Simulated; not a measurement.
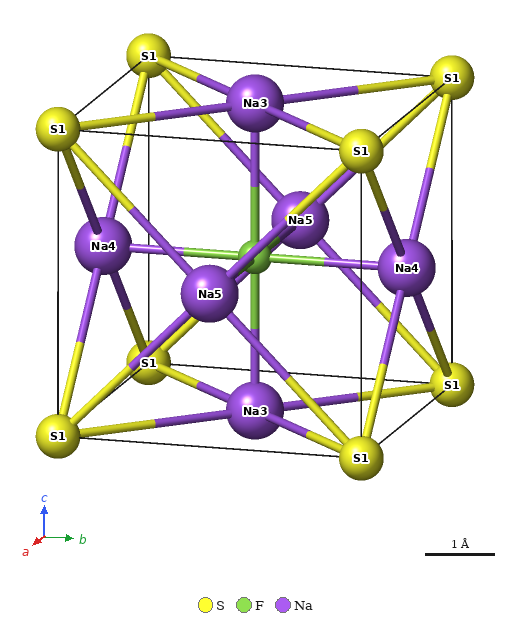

*The structure as given in the input (ball-and-stick view of the cell of the calculation, seen slightly off an axis; atoms are numbered from 1 in the order of the input).*

**Single-point calculation of Na3SF**

- system: Na3SF (Pm-3m, 5 atoms in the cell)
- method: DFT PBE, scalar-relativistic, plane waves, PAW, no spin polarisation

Figures and captions count atoms from 1; the log counts them from 0 in places.

Input file
```yaml
crystal:
  lattice:
    - [4.6463048179, 0.0, 0.0]
    - [0.0, 4.6463048179, 0.0]
    - [0.0, 0.0, 4.6463048179]
  atoms:
    - { symbol: S, position: [0.0, 0.0, 0.0] }
    - { symbol: F, position: [0.5, 0.5, 0.5] }
    - { symbol: Na, position: [0.5, 0.5, 0.0] }
    - { symbol: Na, position: [0.5, 0.0, 0.5] }
    - { symbol: Na, position: [0.0, 0.5, 0.5] }
basis:
  ecutwfc: 420
kpoints:
  mp_grid: { grid: [4, 4, 4] }
hamiltonian:
  xc: pbe
scf:
  occupations: { method: gaussian, width: 0.05 }
output:
  forces: true
  stress: true
  eigenvalues: true
```

Hardware: 1 thread of an Arm (aarch64) CPU, shared host.

Run as:
```bash
dft run input.yaml --threads 1 --pin off --max-ram 1228MiB --backend cpu --events-out ev --progress --plain --runs-dir out
```

Output
```
Engine: dft, aarch64-unknown-linux-gnu
Pseudopotentials: kind: paw
Pseudopotential: S, paw, valence charge 6, recommended cutoff 420 eV (normal), S.paw
Pseudopotential: F, paw, valence charge 7, recommended cutoff 420 eV (normal), F.paw
Pseudopotential: Na, paw, valence charge 9, recommended cutoff 420 eV (normal), Na.paw
Functional definition: PBE
  parameter kappa = 0.804
  parameter beta = 0.06672455060314922
  exchange = pbe_x(kappa = kappa, mu = beta*pi^2/3)
  correlation = pbe_c(beta = beta)
Crystal: 5 atoms, lattice volume = 100.305 Å³
Basis set: ecut = 420 eV, 1935 PW (Γ), exchange–correlation on 64×64×64 points (8 copies of the dense FFT grid, shifted against one another)
Bands: 25, of which v1, the nominal top of the filled ones, is band 20 counted from 1 (19 counted from 0)
Symmetry: 48 space group operations
Space group: Pm-3m (ITA 221), of the structure as read, at distance tolerance 4.6e-5 Å
k-points: 10 of 64
Non-local potential: S, projectors of the file, l = 0: 2, l = 1: 2, l = 2: 2
Non-local potential: F, projectors of the file, l = 0: 2, l = 1: 2, l = 2: 1
Non-local potential: Na, projectors of the file, l = 0: 3, l = 1: 2, l = 2: 1
PAW form: soft (Blöchl's): semilocal exchange-correlation on the pseudo side does not see the compensation charge
PAW one-centre angular grid: S, 110 points (default); XC on 64 Gauss nodes
PAW one-centre angular grid: F, 110 points (default); XC on 64 Gauss nodes
PAW one-centre angular grid: Na, 110 points (default); XC on 64 Gauss nodes
Initial density: superposition of atomic densities (neutral atoms: chi_scale 0, normalization atom), corrected by the library's trained network
Initial wavefunctions: pseudopotential atomic-orbital guess
Functional: x = pbe(κ = 0.804, μ = 0.2195149727645171), c = pbe(β = 0.06672455060314922)
SCF iter   1: F=—  HF=-6175.097680 eV  |F-HF|=—  |Δ(HF+E_count)|=         —  Δρ=1.07e-3  dr2=2.29e-3  ethr=1.77e-3  ⟨swp⟩=6.0  Hψ=1088  notcnv=0
preconditioner: auto → Resta (q_TF=auto, 2.341 Å⁻¹)  ε∞=3.1  [insulator: Δε(μ)=1.820 eV  Ē_g=9.603 eV  σ=0.050 eV  W_gap=1.00  n_scr=18 (ndim 8)  ℏωp=13.9 eV  f_vac=0.003  D(μ)=0.00/eV (n_scr^D=0)  ε∞_Penn≈3.1]
SCF iter   2: F=—  HF=-6175.095916 eV  |F-HF|=—  |Δ(HF+E_count)|=   1.76e-3  Δρ=8.26e-4  dr2=6.68e-4  ethr=5.72e-6  ⟨swp⟩=2.0  Hψ=481  notcnv=0
SCF iter   3: F=—  HF=-6175.095855 eV  |F-HF|=—  |Δ(HF+E_count)|=   6.05e-5  Δρ=3.13e-4  dr2=2.56e-4  ethr=1.67e-6  ⟨swp⟩=2.0  Hψ=270  notcnv=0
automatic band count: iteration 3 solves 24 bands in place of 25: the levels show a gap, and the empty bands left out lie too high to hold charge; the band table lists the bands solved (type scf.n_extra_bands for more)
SCF iter   4: F=—  HF=-6175.095821 eV  |F-HF|=—  |Δ(HF+E_count)|=   3.39e-5  Δρ=1.06e-4  dr2=4.74e-6  ethr=6.39e-7  ⟨swp⟩=2.0  Hψ=310  notcnv=0
SCF iter   5: F=—  HF=-6175.095708 eV  |F-HF|=—  |Δ(HF+E_count)|=   1.14e-4  Δρ=4.51e-5  dr2=1.17e-6  ethr=1.18e-8  ⟨swp⟩=2.0  Hψ=440  notcnv=0
SCF iter   6: F=—  HF=-6175.095709 eV  |F-HF|=—  |Δ(HF+E_count)|=   7.72e-7  Δρ=2.68e-5  dr2=4.74e-7  ethr=2.93e-9  ⟨swp⟩=2.9  Hψ=418  notcnv=0
SCF iter   7: F=-6175.095709 eV  HF=-6175.095709 eV  |F-HF|=1.20e-7  |Δ(HF+E_count)|=   1.74e-8  Δρ=1.46e-5  dr2=9.93e-8  ethr=2.50e-10  ⟨swp⟩=2.9  Hψ=1021  notcnv=0
SCF 1 converged in 7 iterations: F = -6175.095709 eV  dr2 = 9.93e-8
  greatest PAW one-centre occupation: 0.999 electrons in one spin orbital (limit 2), on the Na atom at site 4 (counted from 0), in its partial waves of l = 0
SCF converged after 7 iterations
Free energy (F): -6175.095709 eV
Harris-Foulkes:  -6175.095709 eV  (|F-HF|=1.20e-7)
Internal energy: -6175.095709 eV  (E = F + TS)
E sigma→0 (E₀):  -6175.095709 eV
Fermi energy:    3.550295 eV
--- Per-component energies (eV) ---
  E_band       = -713.322735
  E_kinetic    = 674.662468
  E_local      = -4852.089468  (includes V_loc(G=0)·N_el)
  E_nonlocal   = 446.586467
  E_hartree    = 1774.507896
  E_xc         = -294.865464
  E_vxc        = -341.228129  (∫ρ·V_xc dr)
  E_paw        = -1590.074903  (= ΣΔE_a)
  E_vpaw       = -190.284011  (= ΣTr[D̂ρ^β])
  E_aug_tail   = 0.001912  (compensation charges beyond the density's cutoff)
  E_ewald      = -2333.824617
  E_smearing   = -0.000000  (= −TS)
  E_closure    = -0.000000  (closes the sum)
  Σ components = -6175.095709   (vs F -6175.095709, Δ=0.00e0)
--- Forces (eV/Å), atoms counted from 1 ---
  atom   1  S     -0.00000000    -0.00000000     0.00000000
  atom   2  F      0.00000000     0.00000000     0.00000000
  atom   3  Na     0.00000000    -0.00000000     0.00000000
  atom   4  Na     0.00000000    -0.00000000    -0.00000000
  atom   5  Na     0.00000000    -0.00000000    -0.00000000
  max |Σ_I F_I| component: 1.90e-28 eV/Å
--- Stress (GPa, compression-positive) ---
       -3.451887      -0.000000       0.000000
        0.000000      -3.451887       0.000000
        0.000000       0.000000      -3.451887
  P = ⅓ Tr σ = -3.4519 GPa (-34.519 kbar)
--- Band table (eV; the first three rows and the last of 10) ---
  k-point 0: bands = ["-48.5423", "-48.5310", "-48.5310", "-20.5025", "-20.5025", "-20.5025", "-20.4492", "-20.4492", "-20.4492", "-20.4159", "-20.4159", "-20.4159", "-20.1898", "-7.3449", "-1.7792", "-1.7792", "-1.7792", "2.5089", "2.5089", "2.5089", "4.4498", "7.9453", "7.9453", "11.6606"]
  k-point 1: bands = ["-48.5409", "-48.5325", "-48.5310", "-20.6651", "-20.4954", "-20.4954", "-20.4629", "-20.4515", "-20.4515", "-20.4499", "-20.4205", "-20.4205", "-19.9645", "-7.3023", "-1.8682", "-1.7737", "-1.7737", "1.7048", "2.5266", "2.5266", "5.4044", "8.2585", "8.4383", "10.5600"]
  k-point 2: bands = ["-48.5386", "-48.5347", "-48.5310", "-20.7802", "-20.4858", "-20.4858", "-20.4666", "-20.4564", "-20.4564", "-20.4506", "-20.4250", "-20.4250", "-19.8299", "-7.2585", "-1.9535", "-1.7682", "-1.7682", "1.1747", "2.5449", "2.5449", "6.4024", "7.9694", "8.6901", "10.0138"]
  k-point 9: bands = ["-48.5347", "-48.5347", "-48.5347", "-21.1234", "-20.4930", "-20.4930", "-20.4930", "-20.4225", "-20.4225", "-20.4225", "-20.4087", "-20.4087", "-19.5094", "-7.1241", "-1.9731", "-1.9731", "-1.9731", "1.7471", "1.7471", "1.7471", "7.8208", "7.8208", "7.8208", "9.8485"]
```

Key numbers

```csv
quantity,value
outcome,converged
space group (tolerance 0.01 Å),Pm-3m (221)
electrons treated,40
free energy,−6175.0957 eV
Fermi energy,3.550 eV
gap on the k-point mesh,1.80 eV
pressure,−3.45 GPa
largest force (length of the vector),under 0.001 eV/Å
wall time,2.9 s
peak memory,0.3 GiB
```
